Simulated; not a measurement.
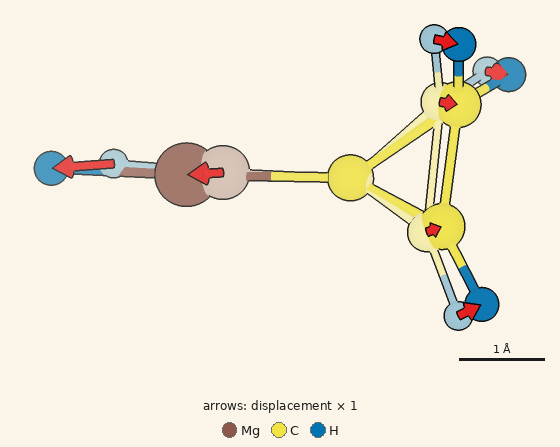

This is a relaxation of C3H4Mg. The starting structure is drawn faded, the final one solid; red arrows show the displacements, at their true length. The two geometries are superimposed by the best rigid fit.

The picture is a ball-and-stick view, seen at a tilt.



Level of theory: RKS PBE-D4/def2-SVP.

Input
```yaml
crystal:
  periodic: [false, false, false]
  atoms:
    - {symbol: Mg, position_ang: [-0.724359, 1.491449, -0.723764]}
    - {symbol: C, position_ang: [0.058505, 0.263304, 0.062583]}
    - {symbol: C, position_ang: [0.835976, -0.063468, 0.853287]}
    - {symbol: C, position_ang: [0.019485, -1.115069, 0.007747]}
    - {symbol: H, position_ang: [-1.401015, 2.486221, -1.404036]}
    - {symbol: H, position_ang: [1.586097, 0.223093, 1.622754]}
    - {symbol: H, position_ang: [0.516022, -1.635255, -0.897873]}
    - {symbol: H, position_ang: [-0.890712, -1.650275, 0.479303]}
basis:
  gaussian: {orbitals: def2-SVP}
hamiltonian: {xc: pbe, dispersion: d4}
relax: {f_tol: 0.03, max_steps: 250}
```

Launched with:
```bash
dft run in.yaml --threads 2 --pin off --events-out ev --progress --plain --max-ram 4352MiB
```

Q: Which element moves most?

A: Hydrogen: up to 0.78 Å, against 0.45 Å for magnesium.

Q: What happened in the run?

A: The energy falls by 4.573 eV in 10 geometry steps. Largest force component: 10 eV/Å at the start, 0.017 eV/Å at the end. H5 moves most after the best rigid fit: 0.78 Å. Largest moves by element: H 0.78 Å, Mg 0.45 Å, C 0.23 Å. Among the contacts that change: Mg1–C2 1.655 → 2.061 Å, Mg1–H5 1.382 → 1.706 Å, C2–C4 1.380 → 1.567 Å, C2–C3 1.156 → 1.326 Å. Bond angles that change, for instance: C3–C2–C4 76.3° → 60.9°, C2–C3–C4 58.2° → 67.6°, Mg1–C2–C4 135.1° → 144.5°. The run took 14 s on 2 threads of Arm Neoverse V2 (shared host).
